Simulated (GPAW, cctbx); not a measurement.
# Spherical atoms fitted to a bonded crystal: ZrB₂

ZrB₂ (space group P6/mmm, No. 191), a = 3.172 Å and c = 3.530 Å. X-ray intensities were simulated from a density by PBE in GPAW (a 550 eV cutoff and 8 × 8 × 7 k-points), with known thermal motion and noise (60,000 counts for the strongest reflection, and 1.5 % on top), and then refined in cctbx with spherical atoms, as is usual. The goodness of fit tells how far the misfit exceeds the noise, for three ranges of the data; d is the spacing of the reflecting planes.

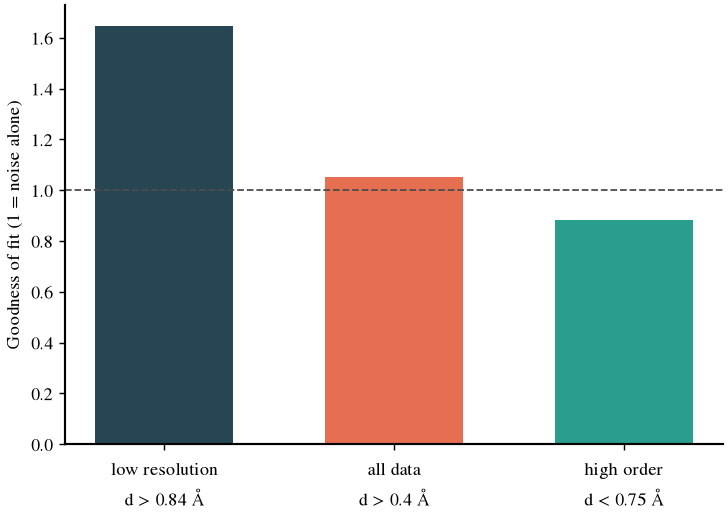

With the low-resolution data alone the goodness of fit is 1.6, with the high-order data 0.9. The shared and shifted outer electrons show at low angles; at high angles the cores do nearly all of the scattering, and they stay spherical. In all three fits the displacement parameters stay within 5 % or three standard uncertainties of the true ones.

Wall times of the underlying runs (ZrB2), on shared hosts:

| program | run | level | atoms | k-mesh | cutoff | hardware | runs | wall time |
| --- | --- | --- | --- | --- | --- | --- | --- | --- |
| GPAW | SCF and density | PBE | 3 | 8×8×7 | 550 eV | 4 MPI ranks of Arm Neoverse V2 | 1 | 6.3 s |
| cctbx | simulated reflections | – | – | – | – | 1 thread of Arm Neoverse V2 | 1 | 0.29 s |
| cctbx | refinement | – | – | – | – | 1 thread of Arm Neoverse V2 | 3 | 0.51 to 0.57 s each |

Each time is that of one step. Some steps read the files of earlier runs, which need not all be listed here.
